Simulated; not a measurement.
# CsAs: from a guess to a relaxed structure, part 2 of 2

Where does this trial cell of CsAs go when cell and atoms are let free?

DFT PBE, scalar-relativistic, plane waves, PAW. The steps go on from the part before.

### Step 4. Relaxation repeated from the relaxed cell

File input.yaml:

```yaml
crystal:
  lattice:
    - [4.2940505057, 0.0, 0.0]
    - [0.0, 4.2940505057, 0.0]
    - [0.0, 0.0, 4.2940505057]
  atoms:
    - { symbol: Cs, position: [0.0, 0.0, 0.0] }
    - { symbol: As, position: [0.5, 0.5, 0.5] }
basis:
  ecutwfc: 420
kpoints:
  mp_grid: { grid: [14, 14, 14] }
hamiltonian:
  xc: pbe
scf:
  occupations: { method: gaussian, width: 0.1 }
output:
  forces: true
  stress: true
  eigenvalues: true
  write_density: true
  write_potential: true
  elf: true
  volumetric_format: npy
relax:
  adjacent_minimum: "off"
  f_tol: 0.01
  max_steps: 80
  cell: { stress_tol: 0.05 }
```

On the command line:

```console
$ dft run input.yaml --threads 1 --pin off --max-ram 2560MiB --backend cpu --events-out ev --progress --plain --runs-dir out
```

The program printed (excerpt; [...] marks lines left out):

```text
Warning: RAYON_NUM_THREADS=1 ignored (pool sized by the plan → 1); use --threads N
[...]
Pseudopotentials: kind: paw
Pseudopotential: Cs, paw, valence charge 9, recommended cutoff 420 eV (normal), Cs.paw
Pseudopotential: As, paw, valence charge 15, recommended cutoff 420 eV (normal), As.paw
Functional definition: PBE
[...]
Crystal: 2 atoms, lattice volume = 79.177 Å³
Basis set: ecut = 420 eV, 1551 PW (Γ), exchange–correlation on 60×60×60 points (8 copies of the dense FFT grid, shifted against one another)
Bands: 16, of which v1, the nominal top of the filled ones, is band 12 counted from 1 (11 counted from 0)
Symmetry: 48 space group operations
Space group: Pm-3m (ITA 221), of the structure as read, at distance tolerance 4.3e-5 Å
k-points: 120 of 2744
[...]
SCF iter   1: F=—  HF=-10526.308794 eV  |F-HF|=—  |Δ(HF+E_count)|=         —  Δρ=8.97e-4  dr2=1.32e-3  ethr=1.77e-3  ⟨swp⟩=5.8  Hψ=10096  notcnv=0
[...]
  atom   1  Cs     0.00000000     0.00000000     0.00000000
  atom   2  As     0.00000000    -0.00000000     0.00000000
[...]
--- Stress (GPa, compression-positive) ---
        0.009976       0.000000      -0.000000
        0.000000       0.009976       0.000000
       -0.000000       0.000000       0.009976
  P = ⅓ Tr σ = 0.0100 GPa (0.100 kbar)
--- Band table (eV; the first three rows and the last of 120) ---
  k-point 0: bands = ["-29.5809", "-29.5809", "-29.5809", "-29.5781", "-29.5781", "-15.8020", "-4.1642", "-2.4359", "-2.4359", "-2.4359", "5.9693", "5.9693", "5.9693", "8.4117", "8.4117", "9.0833"]
[...]
--- Relaxed structure (1 steps of the walk, 1 accepted, 1 SCFs on fresh bases) ---
  F+E_penalty+E_count = -10526.30873609 eV   max|allowed force component| = 1.052e-30 eV/Å   (the final SCF, on the basis selected at the relaxed cell)
  cell:  # Å, volume = 79.1774 Å³
    - [4.2940505057, 0.0, 0.0]
    - [0.0, 4.2940505057, 0.0]
    - [0.0, 0.0, 4.2940505057]
  atoms:
    - { symbol: Cs, position: [0.0, 0.0, 0.0] }
    - { symbol: As, position: [0.49999999999999994, 0.49999999999999994, 0.49999999999999994] }
```

Run time: 9.8 s. Hardware: 1 thread of Intel Xeon 6975P-C (Granite Rapids), shared host; peak memory 0.52 GiB.

The steps of the relaxation:

```csv
step,energy from step 1 (eV/cell),largest force component (eV/Å),pressure (GPa),volume (Å³)
1,0.0000,0.0000,0.01,79.18
2,0.0000,0.0000,0.01,79.18
```

Step 1 is the start. Step 2 repeats the geometry before it on a plane-wave basis chosen anew for that cell, so its energy need not be comparable with the rows above.

|  | before | after | change |
| --- | --- | --- | --- |
| a (Å) | 4.294 | 4.294 | 0.0 % |
| b (Å) | 4.294 | 4.294 | 0.0 % |
| c (Å) | 4.294 | 4.294 | 0.0 % |
| volume (Å³/atom) | 39.59 | 39.59 | 0.0 % |
| shortest distance (Å) | 3.719 | 3.719 | 0.0 % |
| space group (0.01 Å) | Pm-3m | Pm-3m | same |

The run keeps the 48 symmetry operations of the start, so it could not have lowered the symmetry.

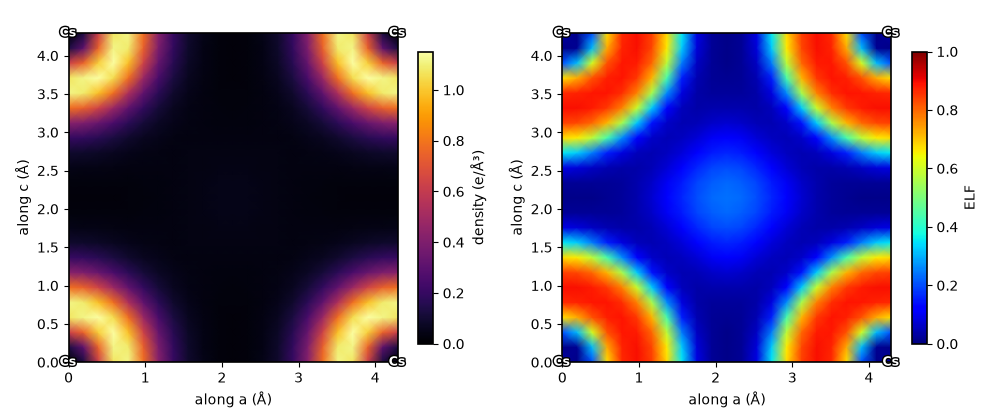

Density (left) and ELF (right) in a lattice plane of the grid's cell (edges 4.29 and 4.29 Å, at 0.000 of the third edge), which holds Cs. Only atoms in the plane are labelled. Both are smooth fields of the valence electrons: close to the nuclei they are not physical.

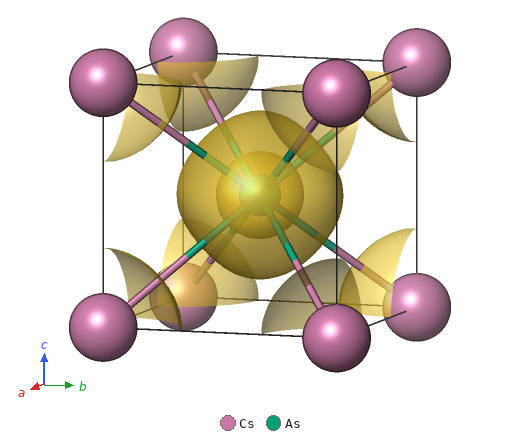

Surface of ELF = 0.65, drawn in one cell.

The highest ELF values outside the cores: 0.71 beside As, off the lines to its neighbours, 1.2 Å from As.

### Step 5. Variant: dr2_threshold 1.0e-05

File input.yaml:

```yaml
crystal:
  lattice:
    - [4.2940505057, 0.0, 0.0]
    - [0.0, 4.2940505057, 0.0]
    - [0.0, 0.0, 4.2940505057]
  atoms:
    - { symbol: Cs, position: [0.0, 0.0, 0.0] }
    - { symbol: As, position: [0.5, 0.5, 0.5] }
basis:
  ecutwfc: 420
kpoints:
  mp_grid: { grid: [14, 14, 14] }
hamiltonian:
  xc: pbe
scf:
  occupations: { method: gaussian, width: 0.1 }
  convergence: { dr2_threshold: 1.0e-05 }
output:
  forces: true
  eigenvalues: true
  stress: true
```

On the command line:

```console
$ dft run input.yaml --threads 1 --pin off --max-ram 2560MiB --backend cpu --events-out ev --progress --plain --runs-dir out
```

The program printed (excerpt; [...] marks lines left out):

```text
Warning: scf.convergence.dr2_threshold = 1e-5 eV is looser than this run's default, which is 1e-7 eV or tighter. The error in the forces grows as the threshold's square root, so leave the key out unless less accurate forces are enough
Warning: output.stress: scf.convergence.dr2_threshold = 1e-5 eV is looser than the 2e-10 eV advised for a printed stress (1e-10 eV for each atom of the cell: 2). What an SCF threshold leaves in a stress goes as its square root, and in the free energy as the threshold itself, and one [...]
Warning: RAYON_NUM_THREADS=1 ignored (pool sized by the plan → 1); use --threads N
[...]
[... 4 set-up lines as earlier in the session ...]
[...]
Crystal: 2 atoms, lattice volume = 79.177 Å³
Basis set: ecut = 420 eV, 1551 PW (Γ), exchange–correlation on 60×60×60 points (8 copies of the dense FFT grid, shifted against one another)
Bands: 16, of which v1, the nominal top of the filled ones, is band 12 counted from 1 (11 counted from 0)
[... 2 set-up lines as earlier in the session ...]
k-points: 120 of 2744
[...]
SCF iter   1: F=—  HF=-10526.308794 eV  |F-HF|=—  |Δ(HF+E_count)|=         —  Δρ=8.97e-4  dr2=1.32e-3  ethr=1.77e-3  ⟨swp⟩=5.8  Hψ=10096  notcnv=0
[...]
SCF iter   6: F=-10526.308736 eV  HF=-10526.308736 eV  |F-HF|=8.97e-8  |Δ(HF+E_count)|=   1.04e-7  Δρ=1.63e-5  dr2=3.74e-7  ethr=3.22e-8  ⟨swp⟩=3.0  Hψ=8711  notcnv=0
[...]
SCF converged after 6 iterations
Free energy (F): -10526.308736 eV
[...]
E sigma→0 (E₀):  -10526.303090 eV
Entropy (-TS):   -0.011292 eV (-5.646 meV/atom)
Fermi energy:    5.374518 eV
[...]
--- Forces (eV/Å), atoms counted from 1 ---
  atom   1  Cs    -0.00000000     0.00000000     0.00000000
  atom   2  As     0.00000000    -0.00000000    -0.00000000
[...]
--- Stress (GPa, compression-positive) ---
        0.009695       0.000000       0.000000
        0.000000       0.009695       0.000000
        0.000000       0.000000       0.009695
  P = ⅓ Tr σ = 0.0097 GPa (0.097 kbar)
--- Band table (eV; the first three rows and the last of 120) ---
  k-point 0: bands = ["-29.5830", "-29.5830", "-29.5830", "-29.5803", "-29.5803", "-15.8022", "-4.1647", "-2.4361", "-2.4361", "-2.4361", "5.9689", "5.9689", "5.9689", "8.4116", "8.4116", "9.0830"]
[...]
```

Run time: 4.2 s. Hardware: 1 thread of Intel Xeon 6975P-C (Granite Rapids), shared host; peak memory 0.48 GiB.

| run | ending | energy change | pressure (GPa) | gap (eV) | force (eV/Å) | cycles | time |
| --- | --- | --- | --- | --- | --- | --- | --- |
| step 4 | converged | 0 | 0.0 | 0.00 | 0.00 | - | 9.8 s |
| variant | converged | 0.0 meV/atom | 0.0 | 0.00 | 0.00 | 6 | 4.2 s |

With the changed convergence setting the energy agrees within 0.5 meV/atom.

### Step 6. Results

This closing draws on all 2 parts. Changes of volume or cell count from the first structure of part 1.

| quantity | value |
| --- | --- |
| symmetry at the end (tolerance 0.05 Å) | space group Pm-3m (No. 221) |
| conventional cell | a = 4.294 Å, b = 4.294 Å, c = 4.294 Å, α = 90.00°, β = 90.00°, γ = 90.00° |
| volume | 39.59 Å³/atom |
| energy over the elements | +0.30 eV/atom |
| gap on the mesh | none (metal) |

What this shows: The space group Pm-3m (No. 221) is kept, and the volume per atom grows by 10.7 % from the first guess. The formation energy is positive, so the separate elements lie lower. No finished test with a distortion of lower symmetry is shown, so the end may be a saddle point.
